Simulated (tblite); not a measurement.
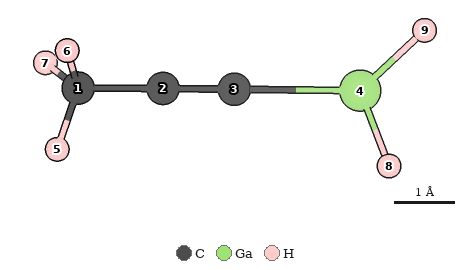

The input geometry (ball-and-stick view, seen on its broad side; atoms are numbered from 1 in the order of the input). Sticks mark near contacts.

# C3H5Ga: geometry relaxation

- system: C3H5Ga, SMILES CC#[C][GaH2]
- method: GFN2-xTB geometry optimisation, gas phase (tblite 0.8.0)

It belongs to a series of runs on one base structure; here: H on Ga replaced by propynyl.

**Input file**
```
{"job": {"kind": "relax", "xc": "GFN2-xTB", "basis": "xTB"}, "charge": 0, "multiplicity": 1}
C     -1.104500    -1.753500    -0.303900
C     -0.364400    -0.493300    -0.229600
C      0.265200     0.557900    -0.157300
Ga     1.376400     2.431300    -0.078100
H     -0.410200    -2.578300    -0.447100
H     -1.753800    -1.902900     0.601300
H     -1.728800    -1.688300    -1.232700
H      2.683400     1.885700     0.752900
H      1.050300     3.547400     1.069300
```

The first line tells a small driver script what to run in tblite; the rest is the geometry in Å.

Launched with:
```bash
OMP_NUM_THREADS=1 python <driver script> task.json out
```

**Output**
```
step      E/eV     max force
  0    -272.79319    2.620
  1    -272.94489    2.419
  2    -273.33683    3.564
  3    -273.56612    1.265
  4    -273.69135    1.210
  5    -273.77859    1.355
  6    -273.85751    1.119
  7    -273.87806    0.413
  8    -273.88571    0.287
  9    -273.89073    0.334
 10    -273.89901    0.462
 11    -273.90596    0.330
 12    -273.91103    0.195
 13    -273.91452    0.176
 14    -273.91756    0.235
 15    -273.91949    0.156
 16    -273.92048    0.084
 17    -273.92112    0.095
 18    -273.92187    0.112
 19    -273.92301    0.125
 20    -273.92473    0.198
 21    -273.92697    0.224
 22    -273.92929    0.173
 23    -273.93144    0.155
 24    -273.93331    0.140
 25    -273.93485    0.157
 26    -273.93648    0.150
 27    -273.93804    0.128
 28    -273.93914    0.105
 29    -273.93986    0.116
 30    -273.94061    0.110
 31    -273.94149    0.099
 32    -273.94239    0.102
 33    -273.94311    0.063
 34    -273.94358    0.073
 35    -273.94389    0.065
 36    -273.94423    0.063
 37    -273.94459    0.078
 38    -273.94485    0.053
 39    -273.94496    0.026
 40    -273.94499    0.017
 41    -273.94501    0.015
 42    -273.94504    0.022
 43    -273.94508    0.020
 44    -273.94512    0.018
 45    -273.94515    0.020
 46    -273.94519    0.021
 47    -273.94524    0.035
 48    -273.94531    0.038
 49    -273.94535    0.022
 50    -273.94538    0.015
 51    -273.94539    0.017
 52    -273.94543    0.032
 53    -273.94551    0.055
 54    -273.94563    0.067
 55    -273.94575    0.051
 56    -273.94582    0.019
 57    -273.94584    0.013
 58    -273.94586    0.014
 59    -273.94588    0.016
 60    -273.94589    0.010
 61    -273.94589    0.008
```

**Trajectory as extended XYZ (Å, eV, eV/Å), 23 of the 62 frames kept, from step=0 to step=61**
```
9
Properties=species:S:1:pos:R:3:forces:R:3 step=0 energy=-272.79319
C    -1.1045   -1.7535   -0.3039   -0.5640   0.5470  -0.3030
C    -0.3644   -0.4933   -0.2296    0.6520   1.1480   0.2100
C     0.2652    0.5579   -0.1573   -0.3750   0.0240  -0.4330
Ga    1.3764    2.4313   -0.0781   -0.4630  -1.9420   1.6960
H    -0.4102   -2.5783   -0.4471   -0.0390  -0.0600   0.2500
H    -1.7538   -1.9029    0.6013    0.6680   0.1160  -0.9080
H    -1.7288   -1.6883   -1.2327    0.2280  -0.1500   0.8330
H     2.6834    1.8857    0.7529    0.5160  -0.1160  -0.6970
H     1.0503    3.5474    1.0693   -0.6230   0.4340  -0.6470
9
Properties=species:S:1:pos:R:3:forces:R:3 step=3 energy=-273.56612
C    -1.0904   -1.6896   -0.3254    1.2520  -0.1700  -0.0360
C    -0.3394   -0.4361   -0.2133   -0.6710  -1.0110  -0.1960
C     0.2525    0.6180   -0.2051    0.0020   0.4190  -0.1040
Ga    1.3200    2.2040    0.1394    0.1020   0.4430   1.1810
H    -0.4267   -2.5644   -0.4165    0.1310   0.4230  -0.0380
H    -1.6952   -1.8884    0.5237   -0.5050   0.1770   0.9680
H    -1.7302   -1.6997   -1.1761   -0.4230   0.2740  -0.8020
H     2.7513    1.8689    0.6662    0.4350  -0.1910  -0.3120
H     0.9717    3.5934    0.9820   -0.3250  -0.3650  -0.6620
9
Properties=species:S:1:pos:R:3:forces:R:3 step=6 energy=-273.85751
C    -1.0540   -1.6832   -0.3332   -1.1010  -0.1660  -0.1090
C    -0.3467   -0.4343   -0.2239    0.1070   0.1630  -0.1210
C     0.2122    0.6465   -0.2444   -0.0740  -0.0300   0.2300
Ga    1.3046    2.1254    0.3954    0.2150   0.1130   0.0560
H    -0.3962   -2.5355   -0.4087    0.3490  -0.1020  -0.1510
H    -1.6864   -1.8512    0.5501    0.1730   0.1850  -0.0580
H    -1.7462   -1.6767   -1.2014    0.4870   0.0560   0.3110
H     2.8385    1.8377    0.5809    0.0280  -0.0570  -0.0410
H     0.8877    3.5771    0.8599   -0.1850  -0.1610  -0.1170
9
Properties=species:S:1:pos:R:3:forces:R:3 step=8 energy=-273.88571
C    -1.0752   -1.6896   -0.3342    0.0900   0.0690   0.0370
C    -0.3491   -0.4345   -0.2318   -0.0710  -0.0020  -0.0620
C     0.2055    0.6493   -0.2366   -0.0040  -0.0220   0.2860
Ga    1.3131    2.1237    0.4261    0.1110  -0.1350  -0.1460
H    -0.3818   -2.5308   -0.4146   -0.0360   0.1350  -0.0740
H    -1.6837   -1.8394    0.5581    0.0030   0.0610   0.0180
H    -1.7348   -1.6709   -1.2020    0.0630  -0.0280  -0.0180
H     2.8501    1.8313    0.5698    0.0130  -0.0300  -0.0010
H     0.8695    3.5670    0.8399   -0.1690  -0.0470  -0.0400
9
Properties=species:S:1:pos:R:3:forces:R:3 step=11 energy=-273.90596
C    -1.0828   -1.6852   -0.3309    0.3180   0.0800  -0.0400
C    -0.3602   -0.4322   -0.2448   -0.0030   0.0700   0.1360
C     0.2006    0.6442   -0.1805    0.0310   0.0050   0.1250
Ga    1.3378    2.1130    0.4132   -0.0780   0.0380  -0.0440
H    -0.3743   -2.5095   -0.4310   -0.0470   0.0160   0.0710
H    -1.6819   -1.8220    0.5670   -0.0330  -0.0400  -0.0190
H    -1.7175   -1.6717   -1.2064   -0.2500  -0.0400  -0.1610
H     2.8601    1.8223    0.5659    0.1190  -0.0140  -0.0020
H     0.8318    3.5471    0.8224   -0.0570  -0.1140  -0.0650
9
Properties=species:S:1:pos:R:3:forces:R:3 step=14 energy=-273.91756
C    -1.0749   -1.6745   -0.3384   -0.2150  -0.0400  -0.0870
C    -0.3663   -0.4221   -0.2379    0.0270   0.0100   0.0860
C     0.2007    0.6452   -0.1291    0.0250   0.0120   0.0200
Ga    1.3493    2.1071    0.4096    0.0790   0.0930   0.0350
H    -0.3689   -2.4961   -0.4339    0.0450  -0.0540   0.0440
H    -1.6785   -1.8131    0.5631    0.0380  -0.0540  -0.1380
H    -1.7255   -1.6757   -1.2162    0.0010   0.0170   0.0930
H     2.8813    1.8146    0.5592    0.0020   0.0420  -0.0150
H     0.7964    3.5205    0.7984   -0.0010  -0.0270  -0.0370
9
Properties=species:S:1:pos:R:3:forces:R:3 step=17 energy=-273.92112
C    -1.0792   -1.6735   -0.3461    0.0470  -0.0020   0.0350
C    -0.3672   -0.4197   -0.2272   -0.0170  -0.0320   0.0010
C     0.2039    0.6454   -0.1114    0.0180  -0.0390   0.0220
Ga    1.3591    2.1129    0.4100    0.0290  -0.0320   0.0110
H    -0.3668   -2.4951   -0.4304   -0.0270   0.0190  -0.0250
H    -1.6780   -1.8180    0.5517   -0.0700  -0.0630   0.0080
H    -1.7330   -1.6751   -1.2163    0.0060   0.0340  -0.0250
H     2.8885    1.8175    0.5562    0.0160   0.0550  -0.0130
H     0.7863    3.5117    0.7883   -0.0020   0.0580  -0.0150
9
Properties=species:S:1:pos:R:3:forces:R:3 step=19 energy=-273.92301
C    -1.0823   -1.6747   -0.3472    0.0980   0.0170   0.0560
C    -0.3685   -0.4220   -0.2208   -0.0080   0.0080   0.0160
C     0.2075    0.6406   -0.1018    0.0440  -0.0300   0.0400
Ga    1.3687    2.1132    0.4137   -0.1190  -0.0350  -0.0130
H    -0.3678   -2.4938   -0.4310   -0.0260  -0.0010  -0.0500
H    -1.6851   -1.8289    0.5444   -0.0840  -0.0400   0.0700
H    -1.7343   -1.6700   -1.2163   -0.0100   0.0240  -0.0920
H     2.8935    1.8266    0.5526    0.0790   0.0430  -0.0040
H     0.7820    3.5151    0.7812    0.0260   0.0130  -0.0220
9
Properties=species:S:1:pos:R:3:forces:R:3 step=22 energy=-273.92929
C    -1.0915   -1.6771   -0.3457   -0.1140  -0.0030  -0.0210
C    -0.3751   -0.4288   -0.1908    0.0120   0.0330   0.1030
C     0.2295    0.6160   -0.0513    0.0240  -0.0530   0.0340
Ga    1.3866    2.1131    0.4203   -0.1720   0.0160  -0.0080
H    -0.3738   -2.4902   -0.4438   -0.0160  -0.0420  -0.0600
H    -1.7215   -1.8737    0.5243    0.0740   0.0870   0.0020
H    -1.7345   -1.6469   -1.2269    0.0900   0.0070  -0.0090
H     2.9252    1.8689    0.5392    0.0250   0.0400  -0.0060
H     0.7687    3.5247    0.7495    0.0770  -0.0840  -0.0350
9
Properties=species:S:1:pos:R:3:forces:R:3 step=25 energy=-273.93485
C    -1.1025   -1.6778   -0.3457    0.0280  -0.0060  -0.0350
C    -0.3823   -0.4344   -0.1588   -0.0060  -0.0760   0.0490
C     0.2484    0.5917   -0.0039   -0.0150  -0.0290   0.0150
Ga    1.3835    2.1145    0.4158    0.1040  -0.0330   0.0390
H    -0.3826   -2.4891   -0.4620   -0.0400  -0.0110   0.0040
H    -1.7392   -1.8917    0.5143    0.0530   0.0710  -0.0210
H    -1.7245   -1.6301   -1.2394    0.0060   0.0370   0.0020
H     2.9462    1.9033    0.5306   -0.1480   0.0440  -0.0290
H     0.7666    3.5196    0.7240    0.0170   0.0040  -0.0220
9
Properties=species:S:1:pos:R:3:forces:R:3 step=28 energy=-273.93914
C    -1.1098   -1.6788   -0.3510    0.0840   0.0050   0.0200
C    -0.3860   -0.4469   -0.1210    0.0850  -0.0120  -0.0610
C     0.2640    0.5655    0.0424    0.0110   0.0250   0.0490
Ga    1.3916    2.1060    0.4287   -0.0140  -0.0180   0.0070
H    -0.3950   -2.4914   -0.4779   -0.0050  -0.0430   0.0110
H    -1.7498   -1.9002    0.5004   -0.0550  -0.0050   0.0210
H    -1.7159   -1.6066   -1.2513   -0.0560   0.0520  -0.0230
H     2.9501    1.9425    0.5139   -0.0450  -0.0050  -0.0140
H     0.7643    3.5158    0.6908   -0.0040   0.0020  -0.0100
9
Properties=species:S:1:pos:R:3:forces:R:3 step=31 energy=-273.94149
C    -1.1070   -1.6787   -0.3534   -0.0890  -0.0080  -0.0160
C    -0.3742   -0.4554   -0.1116    0.0750   0.0120  -0.0320
C     0.2716    0.5564    0.0722   -0.0170  -0.0390   0.0250
Ga    1.3936    2.0997    0.4386   -0.0740   0.0640  -0.0070
H    -0.4018   -2.4993   -0.4837   -0.0230  -0.0280  -0.0060
H    -1.7582   -1.9010    0.4938    0.0270   0.0180  -0.0460
H    -1.7165   -1.5876   -1.2557    0.0540   0.0160   0.0820
H     2.9448    1.9594    0.5026    0.0580  -0.0300  -0.0010
H     0.7614    3.5126    0.6720   -0.0110  -0.0050   0.0000
9
Properties=species:S:1:pos:R:3:forces:R:3 step=33 energy=-273.94311
C    -1.1069   -1.6784   -0.3555   -0.0360  -0.0030  -0.0160
C    -0.3609   -0.4637   -0.1067    0.0070  -0.0200   0.0180
C     0.2783    0.5464    0.1056   -0.0180  -0.0540  -0.0110
Ga    1.3905    2.0997    0.4411    0.0090   0.0420  -0.0020
H    -0.4101   -2.5063   -0.4905   -0.0480  -0.0100  -0.0060
H    -1.7648   -1.8995    0.4869    0.0470   0.0260  -0.0310
H    -1.7137   -1.5706   -1.2563    0.0420  -0.0010   0.0400
H     2.9452    1.9708    0.4941    0.0370  -0.0290   0.0000
H     0.7559    3.5076    0.6561   -0.0400   0.0480   0.0090
9
Properties=species:S:1:pos:R:3:forces:R:3 step=36 energy=-273.94423
C    -1.1083   -1.6787   -0.3577    0.0440  -0.0030   0.0040
C    -0.3522   -0.4734   -0.0977   -0.0110  -0.0200   0.0240
C     0.2850    0.5334    0.1319    0.0470   0.0410  -0.0080
Ga    1.3903    2.1024    0.4429    0.0140  -0.0090  -0.0030
H    -0.4222   -2.5132   -0.4979   -0.0130  -0.0330  -0.0100
H    -1.7681   -1.8986    0.4796   -0.0160   0.0060   0.0400
H    -1.7085   -1.5562   -1.2566   -0.0290   0.0070  -0.0540
H     2.9502    1.9797    0.4869   -0.0050  -0.0190   0.0000
H     0.7473    3.5106    0.6435   -0.0310   0.0310   0.0070
9
Properties=species:S:1:pos:R:3:forces:R:3 step=39 energy=-273.94496
C    -1.1052   -1.6804   -0.3582   -0.0150   0.0020   0.0050
C    -0.3440   -0.4781   -0.0980    0.0120   0.0090   0.0020
C     0.2880    0.5337    0.1259    0.0220   0.0130  -0.0070
Ga    1.3875    2.1071    0.4423   -0.0040   0.0040   0.0010
H    -0.4302   -2.5240   -0.4988    0.0010  -0.0040  -0.0080
H    -1.7648   -1.8916    0.4830   -0.0100  -0.0030   0.0060
H    -1.7082   -1.5527   -1.2570    0.0050  -0.0020   0.0010
H     2.9468    1.9722    0.4872   -0.0050   0.0000   0.0020
H     0.7436    3.5198    0.6484   -0.0060  -0.0200  -0.0020
9
Properties=species:S:1:pos:R:3:forces:R:3 step=42 energy=-273.94504
C    -1.1056   -1.6799   -0.3574    0.0120   0.0070   0.0030
C    -0.3430   -0.4771   -0.0983   -0.0030  -0.0060   0.0000
C     0.2899    0.5349    0.1237    0.0000  -0.0180  -0.0120
Ga    1.3873    2.1078    0.4421    0.0070  -0.0010   0.0010
H    -0.4304   -2.5240   -0.4994   -0.0100   0.0120   0.0040
H    -1.7653   -1.8912    0.4842    0.0030   0.0030  -0.0070
H    -1.7078   -1.5534   -1.2571    0.0020   0.0050   0.0090
H     2.9459    1.9711    0.4878   -0.0010   0.0030   0.0020
H     0.7426    3.5180    0.6491   -0.0100  -0.0050   0.0000
9
Properties=species:S:1:pos:R:3:forces:R:3 step=44 energy=-273.94512
C    -1.1060   -1.6789   -0.3568    0.0130  -0.0010  -0.0010
C    -0.3412   -0.4780   -0.0957   -0.0090  -0.0120  -0.0030
C     0.2940    0.5325    0.1258    0.0040  -0.0080  -0.0070
Ga    1.3884    2.1078    0.4437    0.0000  -0.0090  -0.0060
H    -0.4331   -2.5240   -0.5011    0.0030   0.0030   0.0110
H    -1.7670   -1.8914    0.4832    0.0010   0.0060   0.0000
H    -1.7065   -1.5508   -1.2569   -0.0100   0.0150  -0.0010
H     2.9466    1.9732    0.4866    0.0050   0.0060   0.0050
H     0.7385    3.5157    0.6461   -0.0080   0.0000   0.0030
9
Properties=species:S:1:pos:R:3:forces:R:3 step=47 energy=-273.94524
C    -1.1060   -1.6778   -0.3563   -0.0320  -0.0100  -0.0090
C    -0.3385   -0.4808   -0.0921    0.0120   0.0150  -0.0030
C     0.3019    0.5269    0.1270    0.0050   0.0030   0.0000
Ga    1.3898    2.1070    0.4442   -0.0100  -0.0090  -0.0090
H    -0.4368   -2.5245   -0.5019    0.0180  -0.0160   0.0030
H    -1.7694   -1.8907    0.4815    0.0010   0.0070   0.0090
H    -1.7061   -1.5439   -1.2562   -0.0030   0.0070  -0.0010
H     2.9479    1.9776    0.4860    0.0100   0.0100   0.0070
H     0.7308    3.5121    0.6426   -0.0010  -0.0060   0.0040
9
Properties=species:S:1:pos:R:3:forces:R:3 step=50 energy=-273.94538
C    -1.1074   -1.6773   -0.3558   -0.0040   0.0010  -0.0010
C    -0.3367   -0.4820   -0.0915    0.0050   0.0000  -0.0070
C     0.3095    0.5226    0.1241   -0.0040   0.0000   0.0000
Ga    1.3905    2.1058    0.4407    0.0070   0.0000   0.0030
H    -0.4376   -2.5246   -0.5011   -0.0110  -0.0040  -0.0020
H    -1.7711   -1.8884    0.4823    0.0030   0.0030   0.0030
H    -1.7067   -1.5384   -1.2554   -0.0030  -0.0120  -0.0010
H     2.9492    1.9819    0.4887    0.0060   0.0130   0.0040
H     0.7240    3.5064    0.6429    0.0000  -0.0020   0.0010
9
Properties=species:S:1:pos:R:3:forces:R:3 step=53 energy=-273.94551
C    -1.1095   -1.6771   -0.3557    0.0540   0.0070   0.0080
C    -0.3344   -0.4825   -0.0951   -0.0250  -0.0310  -0.0100
C     0.3130    0.5213    0.1199    0.0030   0.0000  -0.0030
Ga    1.3922    2.1049    0.4385    0.0110   0.0050   0.0100
H    -0.4407   -2.5262   -0.5007   -0.0260   0.0110   0.0040
H    -1.7705   -1.8849    0.4853   -0.0020   0.0040  -0.0060
H    -1.7084   -1.5393   -1.2552   -0.0160  -0.0080  -0.0020
H     2.9515    1.9879    0.4927    0.0020   0.0090   0.0000
H     0.7203    3.5020    0.6451   -0.0010   0.0030  -0.0010
9
Properties=species:S:1:pos:R:3:forces:R:3 step=55 energy=-273.94575
C    -1.1121   -1.6761   -0.3554    0.0510   0.0010   0.0070
C    -0.3268   -0.4868   -0.1011   -0.0320  -0.0230  -0.0080
C     0.3255    0.5148    0.1094    0.0130  -0.0020  -0.0010
Ga    1.3968    2.1026    0.4373    0.0030   0.0070   0.0100
H    -0.4520   -2.5318   -0.4997   -0.0100   0.0060   0.0000
H    -1.7704   -1.8762    0.4897   -0.0080   0.0090  -0.0120
H    -1.7133   -1.5374   -1.2534   -0.0160  -0.0040   0.0070
H     2.9574    2.0054    0.5004   -0.0030   0.0010  -0.0020
H     0.7084    3.4915    0.6476    0.0020   0.0040  -0.0010
9
Properties=species:S:1:pos:R:3:forces:R:3 step=58 energy=-273.94586
C    -1.1115   -1.6759   -0.3552   -0.0130  -0.0040  -0.0020
C    -0.3237   -0.4892   -0.1027    0.0030   0.0140  -0.0020
C     0.3326    0.5107    0.1047    0.0070  -0.0070   0.0030
Ga    1.3981    2.1019    0.4389   -0.0030   0.0000   0.0010
H    -0.4572   -2.5349   -0.4995    0.0100  -0.0050  -0.0050
H    -1.7713   -1.8722    0.4897   -0.0020   0.0060  -0.0010
H    -1.7157   -1.5352   -1.2514   -0.0010  -0.0060   0.0050
H     2.9589    2.0127    0.5026   -0.0010  -0.0010   0.0000
H     0.7033    3.4879    0.6477    0.0010   0.0040   0.0000
9
Properties=species:S:1:pos:R:3:forces:R:3 step=61 energy=-273.94589
C    -1.1118   -1.6761   -0.3552   -0.0010   0.0030  -0.0010
C    -0.3242   -0.4885   -0.1043    0.0040  -0.0010  -0.0020
C     0.3347    0.5095    0.1039    0.0020  -0.0060   0.0010
Ga    1.3984    2.1019    0.4389   -0.0010   0.0000   0.0010
H    -0.4571   -2.5354   -0.4998   -0.0020   0.0070   0.0040
H    -1.7716   -1.8704    0.4901    0.0030  -0.0020   0.0030
H    -1.7170   -1.5368   -1.2506   -0.0030  -0.0030  -0.0060
H     2.9594    2.0143    0.5035   -0.0020  -0.0010  -0.0010
H     0.7027    3.4874    0.6483    0.0000   0.0030   0.0000
```

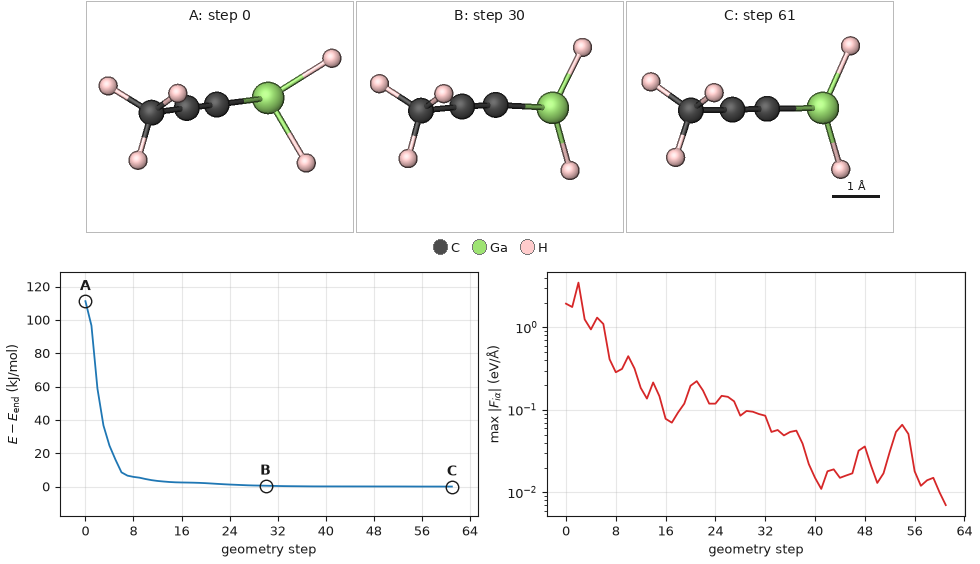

Frames of the relaxation (ball-and-stick view, seen at a tilt) above the curves, on which the letters mark them (steps are counted from 0).

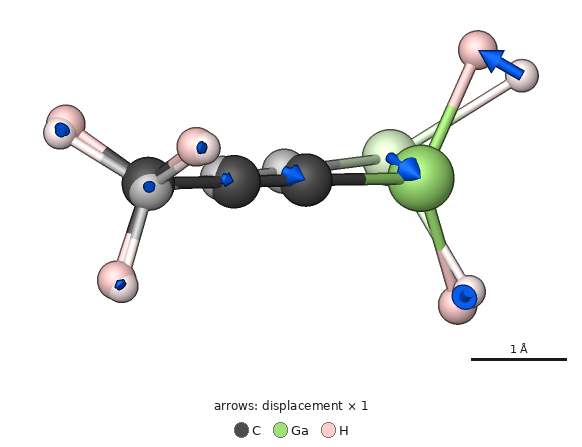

Start (faint) and end (solid) with the displacements as blue arrows, at true length (ball-and-stick view, seen at a tilt). The two geometries are laid on each other by the best rigid fit. Ga4 moves most after the best rigid fit: 0.61 Å. Largest moves by element: Ga 0.61 Å, H 0.54 Å, C 0.27 Å. Among the contacts that change: C3–Ga4 2.180 → 1.944 Å, Ga4–H8 1.642 → 1.565 Å, Ga4–H9 1.634 → 1.564 Å, C1–H6 1.124 → 1.090 Å. Among the angles that change: H8–Ga4–H9 91.7° → 119.2°, C3–Ga4–H8 98.0° → 120.5°, C2–C1–H7 105.9° → 109.9°. After 61 geometry steps the energy has fallen by 111.2 kJ/mol. Largest force component: 1.9 eV/Å at the start, 0.007 eV/Å at the end. (Atoms are counted from 1 in the order of the input.)

**Key numbers**

| quantity | value |
| --- | --- |
| outcome | converged |
| total energy | −273.9459 eV |
| hardware | 1 CPU thread, shared host |
| peak memory | 0.18 GiB |

Timing: the GFN2-xTB geometry optimisation behind this (9 atoms in its input) needed 0.15 s (wall time) on one thread of Arm Neoverse V2. The machine was shared with other jobs.
